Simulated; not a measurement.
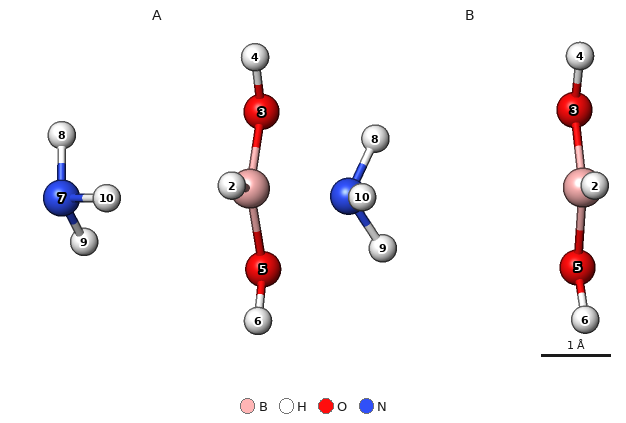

Two geometries of BNH₆O₂, drawn at one scale. One is the start of a relaxation, the other its converged end. A ball-and-stick model, seen face on.

Computed with RHF/def2-SVP. Settings: no spin polarisation; force threshold 0.03 eV/Å; at most 50 steps.

Which geometry has the lower energy?

Structure B is the relaxed one. The run was meant to prepare an end point of a later path (reaction) calculation, from a guessed geometry; whether the relaxed structure still is that end point isn't judged here. Over 10 accepted moves (11 points after the start) the energy falls by 0.256 eV. The largest force component goes from 1.3 to 0.0064 eV/Å. The line search rejected the trial step at point 10 of the run, counted from 0. The forces were under the threshold at step 9 (counted from 0), but the run went on from there. The atom that moves furthest after the best rigid fit is an H atom (0.85 Å). Largest moves by element: H 0.85 Å, N 0.41 Å, B 0.29 Å, O 0.04 Å. Some distances before and after: H–N 1.025 → 1.005 Å, B–H 1.196 → 1.207 Å. Cost: 6.6 s on 1 thread of AMD EPYC 9R45 96-Core Processor (Zen 5), on a shared host, peak memory 0.16 GiB.

Limits of the set-up: Hartree-Fock leaves out electron correlation.
